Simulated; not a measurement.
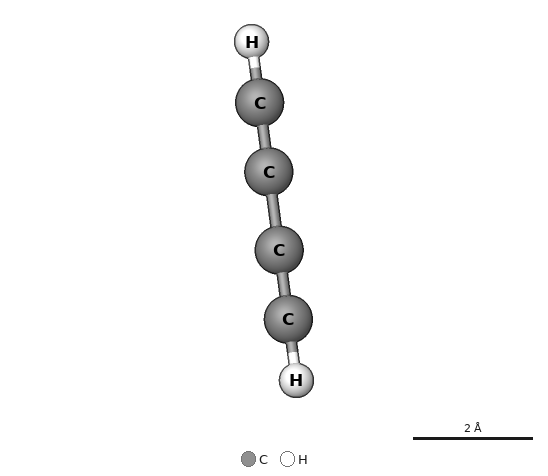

The picture shows the input geometry.

The calculation was set up as follows.

```yaml
crystal:
  periodic: [false, false, false]
  atoms:
    - {symbol: C, position_ang: [1.425955, -1.113221, 0.566784]}
    - {symbol: C, position_ang: [0.519943, -0.409271, 0.199984]}
    - {symbol: C, position_ang: [-0.505973, 0.387875, -0.215363]}
    - {symbol: C, position_ang: [-1.411958, 1.091854, -0.582176]}
    - {symbol: H, position_ang: [2.226562, -1.735245, 0.890864]}
    - {symbol: H, position_ang: [-2.212528, 1.713906, -0.906293]}
basis:
  gaussian: {orbitals: "6-31G*"}
hamiltonian: {xc: {name: BLYP}, dispersion: d3bjatm}
md: {timestep: 1 fs, n_steps: 50, ensemble: nvt_langevin, temperature: 1500, initial_velocities: maxwell_boltzmann, friction: 0.01, seed: 811}
```

It was started with:

```sh
dft run in.yaml --threads 2 --pin off --events-out ev --progress --plain --max-ram 4352MiB
```

What the program printed (its end):

```
mean field -4174.43767421 eV, -153.4077549917 hartree, gradient 8.4e-6 eV, S^2 0.000000; 1 other end points of the search recorded, 0 dependent functions left out
the calculation of the forces begins
reference -4174.43792848 eV, -153.4077643359 hartree; 13, 13 occupied and 51, 51 virtual orbitals, 732 factors
md step    50: t =    50.00 fs  T =   898.8 K  F+E_penalty+E_count = -4174.64220082 eV  E_kin = 0.697042 eV  (27 SCF iters, 3 dispersion substeps)
Total energy: -4174.64245509 eV, -153.4152805503 hartree
Atom 0 at     1.266132    -0.883799     0.198457 Å, force     2.851442    -1.615401     1.084965 eV/Å
Atom 1 at     0.307914    -0.208852    -0.073180 Å, force    -0.443312     1.879113     0.029096 eV/Å
Atom 2 at    -0.569632     0.805916    -0.315549 Å, force     0.436507    -2.002749    -0.228619 eV/Å
Atom 3 at    -1.583987     1.237280    -0.830131 Å, force    -0.471571     0.794623     0.062120 eV/Å
Atom 4 at     2.224248    -1.282365     0.566958 Å, force    -0.995538    -0.011053    -0.474289 eV/Å
Atom 5 at    -2.421993     1.844397    -0.884358 Å, force    -1.377527     0.955467    -0.473274 eV/Å
Dipole moment:     0.017738     0.041057     0.066986 e Å
```

Self-consistency was reached.
